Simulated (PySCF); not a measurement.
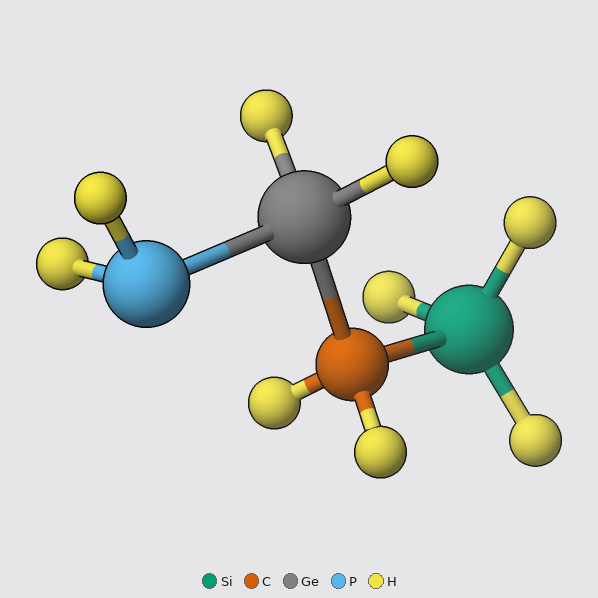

Geometry: a frame of a GFN2-xTB molecular-dynamics simulation, not a minimum. Method: PBE0/pcSseg-1, gas phase (PySCF 2.14.0).

What is the HOMO energy (Kohn–Sham orbital)?

−6.97 eV.

What is the LUMO energy (Kohn–Sham orbital)?

−0.19 eV.

Estimate the dipole moment.

1.42 D.

Cost: the PBE0/pcSseg-1 NMR shielding run behind this (13 atoms in its input) took 40 s (wall time) on one thread (processor not recorded).
